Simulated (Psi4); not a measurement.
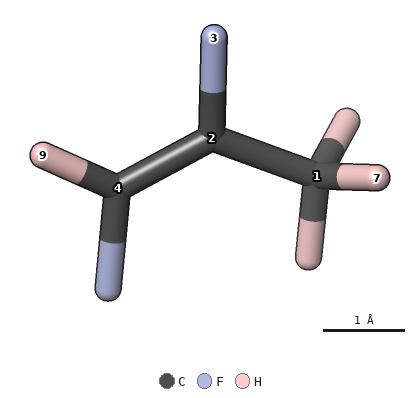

Figure 1. The input geometry (stick view, seen at a tilt; atoms are numbered from 1 in the order of the input). Bond lengths as drawn: C–C 1.32 to 1.48 Å, C–F 1.34 to 1.35 Å and C–H 1.08 to 1.09 Å.

Single-point calculation, with input and output: C3H4F2

The run: single-point calculation of C3H4F2. Method and program: TPSS/cc-pVTZ, RKS (Psi4 1.11).

The geometry comes from this level: PBE0-D4/def2-TZVP.

Input file (calc.in)
```
memory 1600 mb

molecule system {
  C     -0.083600    -0.905600    -0.707100
  C      0.463600     0.193800     0.110900
  F      1.803900     0.306600     0.067200
  C     -0.190800     1.061800     0.864700
  F     -1.525900     1.018200     0.962800
  H     -1.168900    -0.934100    -0.623300
  H      0.324300    -1.864700    -0.376800
  H      0.189000    -0.770100    -1.757300
  H      0.276900     1.847900     1.441900
  symmetry c1
}

set {
  basis cc-pVTZ
  puream true
  scf_type df
  dft_radial_points 35
  dft_spherical_points 110
}

energy('tpss')
print_variables()
```

Machine: 1 thread of AMD EPYC (Zen 3), 176 GiB of memory available, shared host.

Command:
```bash
psi4 -n 1 calc.in calc.out
```

Output
```
Psi4 1.11 release

   => Loading Basis Set <=

    Name: CC-PVTZ
    Role: ORBITAL
    Keyword: BASIS

         ---------------------------------------------------------
                                   SCF
                              RKS Reference
                        1 Threads,   1525 MiB Core
         ---------------------------------------------------------

  ==> Geometry <==

    Molecular point group: c1
    Full point group: C1

    Geometry (in Angstrom), charge = 0, multiplicity = 1:

       Center              X                  Y                   Z               Mass
    ------------   -----------------  -----------------  -----------------  -----------------
         C           -0.175493717089    -1.259762351046    -0.982187560151    12.000000000000
         C            0.371706282911    -0.160362351046    -0.164187560151    12.000000000000
         F            1.712006282911    -0.047562351046    -0.207887560151    18.998403162730
         C           -0.282693717089     0.707637648954     0.589612439849    12.000000000000
         F           -1.617793717089     0.664037648954     0.687712439849    18.998403162730
         H           -1.260793717089    -1.288262351046    -0.898387560151     1.007825032230
         H            0.232406282911    -2.218862351046    -0.651887560151     1.007825032230
         H            0.097106282911    -1.124262351046    -2.032387560151     1.007825032230
         H            0.185006282911     1.493737648954     1.166812439849     1.007825032230

  Running in c1 symmetry.

  Rotational constants: A =      0.30234  B =      0.12722  C =      0.09107 [cm^-1]
  Rotational constants: A =   9063.84334  B =   3814.08041  C =   2730.08829 [MHz]
  Nuclear repulsion =  172.975178843140895

  Charge       = 0
  Multiplicity = 1
  Electrons    = 40
  Nalpha       = 20
  Nbeta        = 20

  ==> Algorithm <==

  SCF Algorithm Type is DF.
  DIIS enabled.
  MOM disabled.
  Fractional occupation disabled.
  Guess Type is SAD.
  Energy threshold   = 1.00e-06
  Density threshold  = 1.00e-06
  Integral threshold = 1.00e-12

  ==> Primary Basis <==

  Basis Set: CC-PVTZ
    Blend: CC-PVTZ
    Number of shells: 74
    Number of basis functions: 206
    Number of Cartesian functions: 235
    Spherical Harmonics?: true
    Max angular momentum: 3

  ==> DFT Potential <==

   => LibXC <=

    Version 7.1.2

   => Composite Functional: TPSS <=

    TPSS Meta-GGA XC Functional

    Deriv               =              1
    GGA                 =           TRUE
    Meta                =           TRUE

    Exchange Hybrid     =          FALSE
    MP2 Hybrid          =          FALSE

   => Exchange Functionals <=

    1.0000   XC_MGGA_X_TPSS

   => Correlation Functionals <=

    1.0000   XC_MGGA_C_TPSS

   => LibXC Density Thresholds  <==

    XC_MGGA_C_TPSS:  1.00E-15
    XC_MGGA_X_TPSS:  1.00E-15

   => Molecular Quadrature <=

    Radial Scheme          =       TREUTLER
    Pruning Scheme         =           NONE
    Nuclear Scheme         =       TREUTLER

    Blocking Scheme        =         OCTREE
    BS radius alpha        =              1
    Pruning alpha          =              1
    Radial Points          =             35
    Spherical Points       =            110
    Total Points           =          33640
    Total Blocks           =            324
    Max Points             =            254
    Max Functions          =            206
    Weights Tolerance      =       1.00E-15

   => Loading Basis Set <=

    Name: (CC-PVTZ AUX)
    Role: JKFIT
    Keyword: DF_BASIS_SCF

  ==> Integral Setup <==

  DFHelper Memory: AOs need 0.168 GiB; user supplied 0.723 GiB.
  SCF_SUBTYPE=INCORE selected. In-core MEM_DF algorithm will be used.
  Using in-core AOs.

  ==> MemDFJK: Density-Fitted J/K Matrices <==

    J tasked:                   Yes
    K tasked:                    No
    wK tasked:                   No
    Memory [MiB]:               740
    Algorithm:                 Core
    Schwarz Cutoff:           1E-12
    Mask sparsity (%):       3.4923
    Fitting Condition:        1E-10

   => Auxiliary Basis Set <=

  Basis Set: (CC-PVTZ AUX)
    Blend: CC-PVTZ-JKFIT
    Number of shells: 165
    Number of basis functions: 515
    Number of Cartesian functions: 620
    Spherical Harmonics?: true
    Max angular momentum: 4

  Cached 100.0% of DFT collocation blocks in 0.395 [GiB].

  Minimum eigenvalue in the overlap matrix is 4.3180683809E-04.
  Reciprocal condition number of the overlap matrix is 6.0834256404E-05.
    Using symmetric orthogonalization.

  ==> Pre-Iterations <==

  SCF Guess: Superposition of Atomic Densities via on-the-fly atomic UHF (no occupation information).

   -------------------------
    Irrep   Nso     Nmo
   -------------------------
     A        206     206
   -------------------------
    Total     206     206
   -------------------------

  ==> Iterations <==

                           Total Energy        Delta E     RMS |[F,P]|

   @DF-RKS iter SAD:  -316.06910838764753   -3.16069e+02   0.00000e+00
   @DF-RKS iter   1:  -316.17213090705883   -1.03023e-01   4.21402e-03 ADIIS/DIIS
   @DF-RKS iter   2:  -315.93954440313559    2.32587e-01   4.97794e-03 ADIIS/DIIS
   @DF-RKS iter   3:  -316.50461198484697   -5.65068e-01   1.23577e-03 ADIIS/DIIS
   @DF-RKS iter   4:  -316.52370741932918   -1.90954e-02   5.70733e-04 ADIIS/DIIS
   @DF-RKS iter   5:  -316.52897298239321   -5.26556e-03   2.29343e-04 ADIIS/DIIS
   @DF-RKS iter   6:  -316.52988524176425   -9.12259e-04   6.46800e-05 DIIS
   @DF-RKS iter   7:  -316.52994567716701   -6.04354e-05   7.45306e-06 DIIS
   @DF-RKS iter   8:  -316.52994642511794   -7.47951e-07   3.73623e-06 DIIS
   @DF-RKS iter   9:  -316.52994668147056   -2.56353e-07   9.01480e-07 DIIS
  Energy and wave function converged.

  ==> Post-Iterations <==

   Electrons on quadrature grid:
      Ntotal   =   40.0001237965 ; deviation = 1.238e-04

    Orbital Energies [Eh]
    ---------------------

    Doubly Occupied:

       1A    -24.423012     2A    -24.420235     3A    -10.068837
       4A    -10.059372     5A    -10.002928     6A     -1.154813
       7A     -1.150191     8A     -0.743409     9A     -0.664701
      10A     -0.546459    11A     -0.496230    12A     -0.478525
      13A     -0.436209    14A     -0.417581    15A     -0.399346
      16A     -0.375047    17A     -0.370795    18A     -0.352482
      19A     -0.317184    20A     -0.213284

    Virtual:

      21A     -0.007314    22A      0.036373    23A      0.049990
      24A      0.073286    25A      0.096202    26A      0.103889
      27A      0.150606    28A      0.176736    29A      0.232929
      30A      0.238784    31A      0.256409    32A      0.298281
      33A      0.309597    34A      0.336708    35A      0.371537
      36A      0.378218    37A      0.409645    38A      0.419326
      39A      0.434122    40A      0.450035    41A      0.465247
      42A      0.484180    43A      0.495465    44A      0.551907
      45A      0.569214    46A      0.587069    47A      0.618823
      48A      0.643989    49A      0.736856    50A      0.763818
      51A      0.784955    52A      0.815160    53A      0.826275
      54A      0.835134    55A      0.863945    56A      0.882354
      57A      0.923551    58A      0.933934    59A      0.970861
      60A      0.975534    61A      1.003633    62A      1.045268
      63A      1.084070    64A      1.118343    65A      1.122601
      66A      1.123154    67A      1.181607    68A      1.200576
      69A      1.210302    70A      1.277236    71A      1.297145
      72A      1.312478    73A      1.375629    74A      1.389895
      75A      1.445441    76A      1.505774    77A      1.574696
      78A      1.643296    79A      1.745677    80A      1.756718
      81A      1.879544    82A      1.932040    83A      1.955039
      84A      1.983601    85A      1.985427    86A      2.051670
      87A      2.147766    88A      2.192169    89A      2.239804
      90A      2.255236    91A      2.273242    92A      2.294242
      93A      2.319535    94A      2.388858    95A      2.394550
      96A      2.433675    97A      2.524131    98A      2.544843
      99A      2.550573   100A      2.629974   101A      2.644590
     102A      2.707178   103A      2.770895   104A      2.777030
     105A      2.801728   106A      2.820759   107A      2.849575
     108A      2.867135   109A      2.877153   110A      2.885090
     111A      2.923607   112A      2.934398   113A      3.006392
     114A      3.016030   115A      3.019879   116A      3.058570
     117A      3.096334   118A      3.138684   119A      3.144572
     120A      3.218071   121A      3.240554   122A      3.283268
     123A      3.327738   124A      3.339892   125A      3.399349
     126A      3.426489   127A      3.439728   128A      3.452229
     129A      3.468737   130A      3.484530   131A      3.512511
     132A      3.559612   133A      3.582193   134A      3.674718
     135A      3.685523   136A      3.721518   137A      3.778761
     138A      3.849138   139A      3.891748   140A      3.908530
     141A      3.911650   142A      3.957393   143A      4.009459
     144A      4.053782   145A      4.098968   146A      4.107532
     147A      4.155375   148A      4.186425   149A      4.257959
     150A      4.331671   151A      4.340749   152A      4.350928
     153A      4.427485   154A      4.542487   155A      4.623629
     156A      4.669578   157A      4.672810   158A      4.719688
     159A      4.858927   160A      4.886861   161A      4.951784
     162A      4.986662   163A      5.002524   164A      5.054918
     165A      5.120674   166A      5.222683   167A      5.270816
     168A      5.278710   169A      5.310320   170A      5.380453
     171A      5.424795   172A      5.589410   173A      5.659909
     174A      5.906059   175A      5.906272   176A      6.023916
     177A      6.044139   178A      6.864046   179A      6.865807
     180A      6.866742   181A      6.871366   182A      6.978196
     183A      6.978972   184A      7.019282   185A      7.026868
     186A      7.227263   187A      7.252945   188A      7.264825
     189A      7.289591   190A      7.505164   191A      7.785822
     192A      8.265959   193A      8.290827   194A      8.305198
     195A      8.362342   196A      8.515449   197A      8.708147
     198A      8.724505   199A      8.886319   200A      8.902093
     201A      8.980597   202A      9.670828   203A     11.340669
     204A     11.466547   205A     13.280096   206A     13.794073

    Final Occupation by Irrep:
              A
    DOCC [    20 ]
    NA   [    20 ]
    NB   [    20 ]

  @DF-RKS Final Energy:  -316.52994668147056

   => Energetics <=

    Nuclear Repulsion Energy =            172.9751788431408954
    One-Electron Energy =                -778.3000563142472856
    Two-Electron Energy =                 327.5550810237004953
    DFT Exchange-Correlation Energy =     -38.7601502340646178
    Empirical Dispersion Energy =           0.0000000000000000
    VV10 Nonlocal Energy =                  0.0000000000000000
    Total Energy =                       -316.5299466814705625

Computation Completed

Properties will be evaluated at   0.000000,   0.000000,   0.000000 [a0]

Properties computed using the SCF density matrix

 Multipole Moments:

 ------------------------------------------------------------------------------------
     Multipole            Electronic (a.u.)      Nuclear  (a.u.)        Total (a.u.)
 ------------------------------------------------------------------------------------

 L = 1.  Multiply by 2.5417464519 to convert [e a0] to [Debye]
 Dipole X            :          0.7424725           -0.7884857           -0.0460132
 Dipole Y            :          3.3258901           -3.5230052           -0.1971150
 Dipole Z            :          2.5655898           -2.7174307           -0.1518409
 Magnitude           :                                                    0.2530360

 ------------------------------------------------------------------------------------

	total time  =          9 seconds =       0.15 minutes

  Variable Map:
  ----------------------------------------------------------------------------
  "CURRENT ENERGY"              =>    -316.529946681471
  "CURRENT REFERENCE ENERGY"    =>    -316.529946681471
  "DD SOLVATION ENERGY"         =>       0.000000000000
  "DFT FUNCTIONAL TOTAL ENERGY" =>    -316.529946681471
  "DFT TOTAL ENERGY"            =>    -316.529946681471
  "DFT VV10 ENERGY"             =>       0.000000000000
  "DFT XC ENERGY"               =>     -38.760150234065
  "GRID ELECTRONS ALPHA"        =>      20.000061898252
  "GRID ELECTRONS BETA"         =>      20.000061898252
  "GRID ELECTRONS TOTAL"        =>      40.000123796505
  "NUCLEAR REPULSION ENERGY"    =>     172.975178843141
  "ONE-ELECTRON ENERGY"         =>    -778.300056314247
  "PCM POLARIZATION ENERGY"     =>       0.000000000000
  "PE ENERGY"                   =>       0.000000000000
  "SCF ITERATION ENERGY"        =>    -316.529946681471
  "SCF ITERATIONS"              =>       9.000000000000
  "SCF TOTAL ENERGY"            =>    -316.529946681471
  "TWO-ELECTRON ENERGY"         =>     327.555081023700
  "XC GRID RADIAL POINTS"       =>      35.000000000000
  "XC GRID SPHERICAL POINTS"    =>     110.000000000000
  "XC GRID TOTAL POINTS"        =>   33640.000000000000

  Array Variable Map:
  ----------------------------------------------------------------------------
  "CURRENT DIPOLE"              =>      -0.046013208971 ... -0.151840888772 1 by 3
  "SCF DIPOLE"                  =>      -0.046013208971 ... -0.151840888772 1 by 3
  "SCF TOTAL ENERGIES"          =>    -316.069108387648 ... -316.529946681471 1 by 10

    Psi4 run time: 0:00:08.69
```

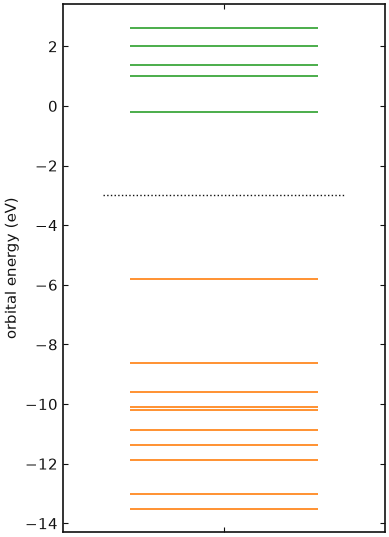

Figure 2. Orbital energies near the frontier; the dotted line parts filled from empty levels, and levels within 0.02 eV of each other stand side by side. Highest filled −5.80 eV, lowest empty −0.20 eV, 5.60 eV apart.

Key numbers

```csv
quantity,value
outcome,converged
total energy,−316.529947 hartree
basis functions,206
HOMO,−5.80 eV
LUMO,−0.20 eV
dipole moment,0.64 D
wall time,9.9 s
peak memory,0.78 GiB
```
